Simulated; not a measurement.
# C3H10N2Si (SMILES NC1CCN1[SiH3]): what the fields show

Input

```
crystal:
  periodic: [false, false, false]
  atoms:
    - { symbol: "N", position_ang: [-1.1543, -1.7357, -0.041] }
    - { symbol: C, position_ang: [-0.1207, -0.8365, -0.4761] }
    - { symbol: C, position_ang: [1.0992, -1.1975, 0.3408] }
    - { symbol: C, position_ang: [1.3625, 0.3335, 0.5054] }
    - { symbol: "N", position_ang: [-0.1613, 0.4419, 0.2095] }
    - { symbol: Si, position_ang: [-0.884, 1.891, -0.3629] }
    - { symbol: H, position_ang: [-0.78321, -2.42335, 0.61191] }
    - { symbol: H, position_ang: [-1.415, -2.32491, -0.87365] }
    - { symbol: H, position_ang: [0.0612, -0.775, -1.5151] }
    - { symbol: H, position_ang: [1.9382, -1.705, -0.162] }
    - { symbol: H, position_ang: [0.9503, -1.7142, 1.3292] }
    - { symbol: H, position_ang: [1.9699, 0.7794, -0.2265] }
    - { symbol: H, position_ang: [1.5518, 0.6856, 1.4871] }
    - { symbol: H, position_ang: [-0.7053, 2.967, 0.6497] }
    - { symbol: H, position_ang: [-0.2327, 2.2142, -1.6405] }
    - { symbol: H, position_ang: [-2.3227, 1.655, -0.5536] }
basis:
  gaussian: { orbitals: def2-SVP }
hamiltonian:
  xc: hf
relax:
  f_tol: 0.015
  max_steps: 40
output:
  orbitals: {}
```

Run with:

```sh
dft run input.yaml --threads 2 --pin off --max-ram 3072MiB --backend cpu --events-out ev --progress --plain --runs-dir out
```

The fields are those of the relaxed geometry.

These are results of an electronic-structure code, RHF/def2-SVP, not measurements.

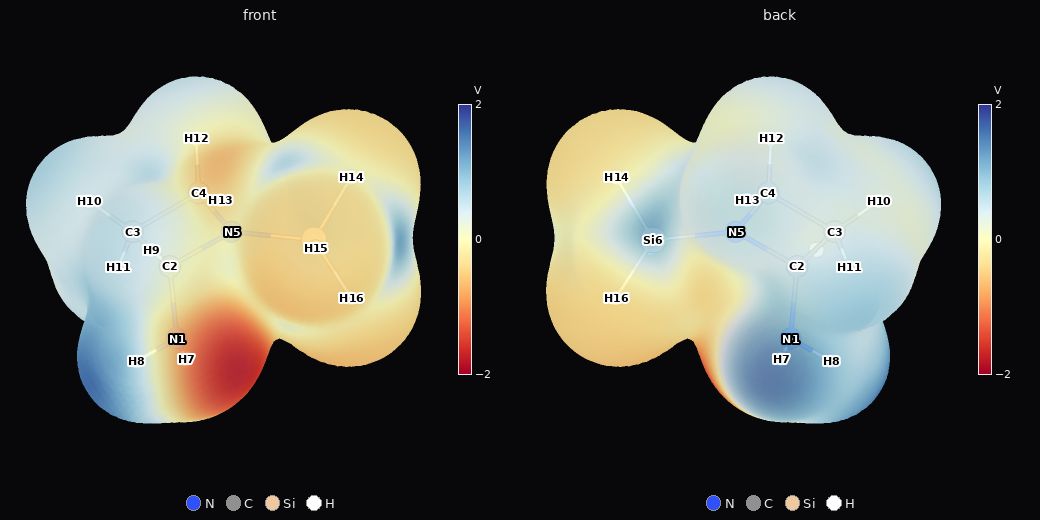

Figure 1. The electrostatic potential painted on the density surface at 0.002 e/bohr³, seen from the front and from behind; the colour scale runs from red (negative) to blue (positive).

Q: Where is the surface potential most negative and most positive?

A: The most negative region (about −1.7 V) lies over N1, the most positive (about +1.6 V) over H8. N1 is a likely acceptor of a hydrogen bond.

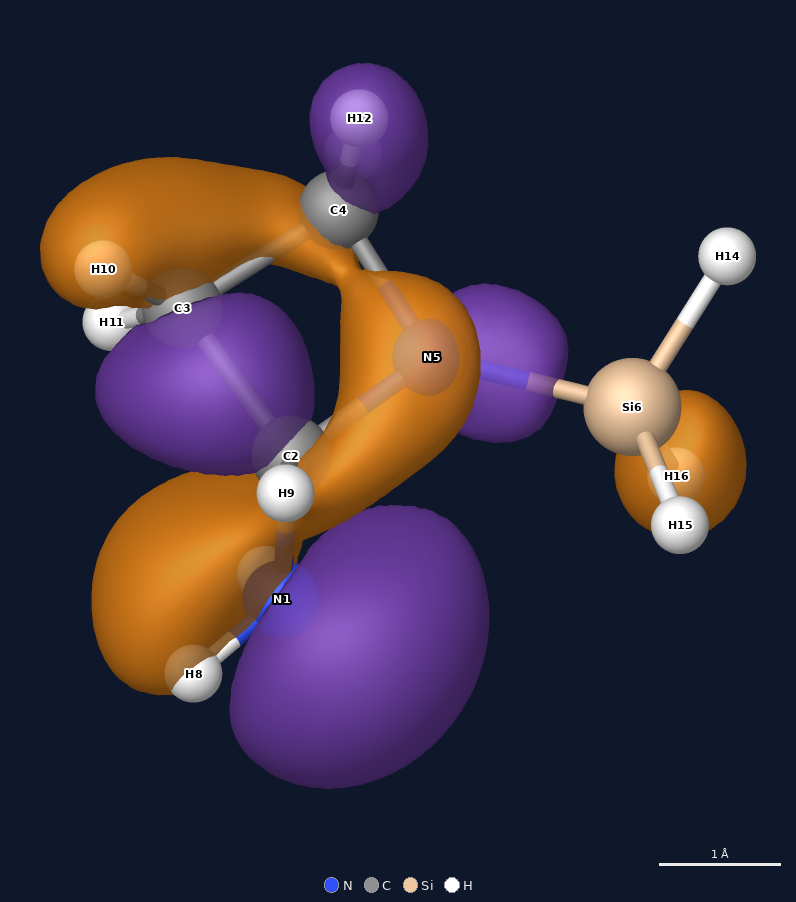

Figure 2. The HOMO−1 at ±0.08 Å⁻³ᐟ² (orange and purple are the two phases), seen across its widest extent.

Q: Describe this orbital and give its energy.

A: It lies mainly on N1 (about 55 %), C3 (about 10 %) and C2 (about 10 %). Its energy is −10.60 eV.

The run behind this (16 atoms in its input) took 80 s of wall time on 2 threads of Arm Neoverse V1, with a peak memory of 0.37 GiB. The host was shared, so the time is rough. The program was a development build.
